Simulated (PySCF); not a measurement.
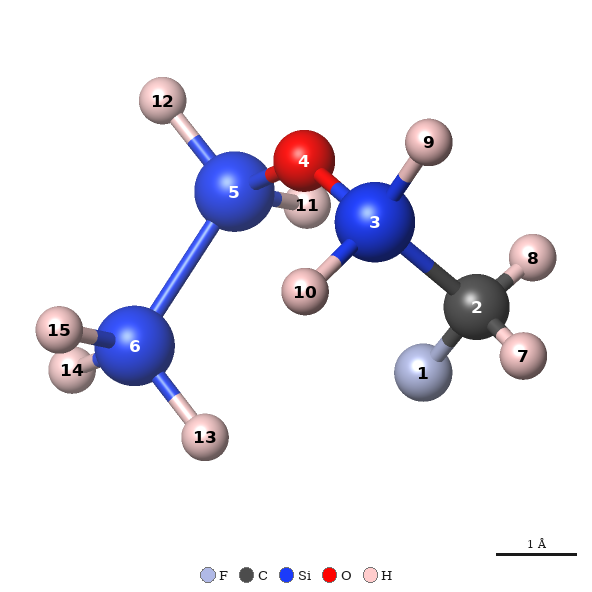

Numbered structure. Computed geometry: PBE0-D3(BJ)/def2-SVP optimisation. No frequency run is at hand to confirm it as a minimum.

Which atoms are bonded, and how long are the bonds?

```
   bond  length (Å)   order
  F1–C2       1.388  single
 C2–Si3       1.894  single
  C2–H7       1.105  single
  C2–H8       1.105  single
 Si3–O4       1.656  single
 Si3–H9       1.490  single
Si3–H10       1.494  single
 O4–Si5       1.672  single
Si5–Si6       2.349  single
Si5–H11       1.495  single
Si5–H12       1.493  single
Si6–H13       1.493  single
Si6–H14       1.497  single
Si6–H15       1.497  single
```

Run time: the PBE0-D3(BJ)/def2-SVP geometry optimisation behind this (15 atoms in its input) needed 1.7 min of wall time on one thread (processor not recorded).
